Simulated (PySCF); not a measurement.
C₈H₉N (SMILES c1ccc(N2CC2)cc1)

```xyz
18

C    -2.6678    0.0403   -0.1019
C    -2.0875   -0.6892   -1.1263
C    -0.7116   -0.7710   -1.2268
C     0.1031   -0.1246   -0.3025
N     1.4986   -0.2707   -0.4929
C     2.3466   -0.6072    0.6302
C     2.4324    0.7194   -0.0084
C    -0.4855    0.6019    0.7280
C    -1.8633    0.6830    0.8224
H    -3.7428    0.1071   -0.0229
H    -2.7100   -1.1948   -1.8500
H    -0.2436   -1.3341   -2.0191
H     1.8995   -0.6804    1.6164
H     3.1021   -1.3529    0.4224
H     2.0688    1.5880    0.5288
H     3.2476    0.9280   -0.6887
H     0.1234    1.1063    1.4654
H    -2.3100    1.2510    1.6260
```

Geometry: GFN2-xTB.

Method: PBE0/pcSseg-1, SCF density, gas phase, non-relativistic (PySCF).

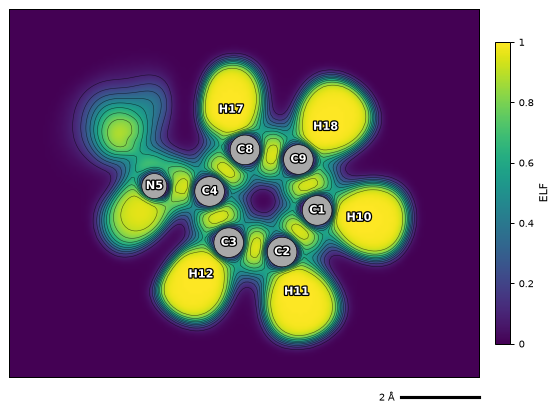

Figure 1. Electron localisation function on the plane of atoms C3, C2 and H11. Grey discs cover the atomic cores.

Question: What do the fields say about this system?

Answer: The section cuts through C, N and H sites.
C–C (1.38 Å): the ELF peaks at about 0.95 between the atoms (localised, covalent bonding).
C–N (1.42 Å): the ELF peaks at about 0.95 between the atoms (a shared electron pair).
C–H (1.08 Å): the ELF climbs to about 1 towards the hydrogen, as it does in any bond to H; a covalent bond by its length.
The ELF also peaks beside N5, away from the bonds: lone-pair regions.

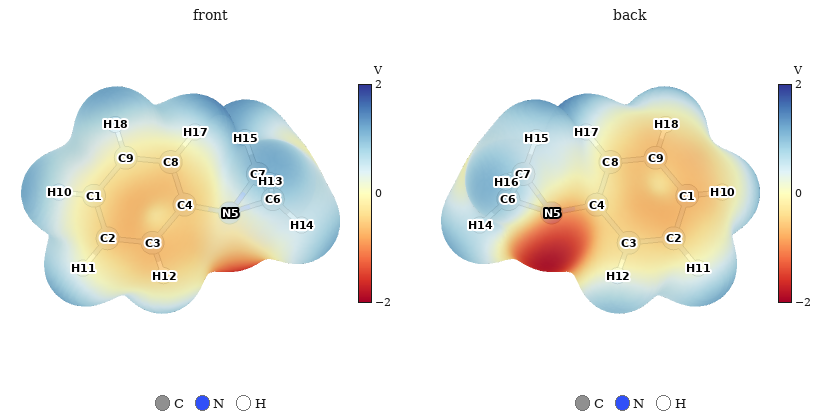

Figure 2. The electrostatic potential painted on the density surface at 0.004 e/bohr³, seen from the front and from behind; the colour scale runs from red (negative) to blue (positive).

Question: Which sites attract a positive test charge, and which a negative one?

Answer: A positive charge is drawn to the negative regions and a negative charge to the positive ones. The most negative region (about −1.9 V) lies over N5, the most positive (about +1.4 V) over H17. N5 is a likely acceptor of a hydrogen bond.

Question: What dipole moment does the calculation give?

Answer: Its dipole moment is 1.26 D.

Run time: the PBE0/pcSseg-1 NMR shielding run behind this (18 atoms in its input) took 35 s of wall time on one thread of Arm Neoverse V1, with a peak memory of 0.9 GiB. The host was shared, so the time is rough.
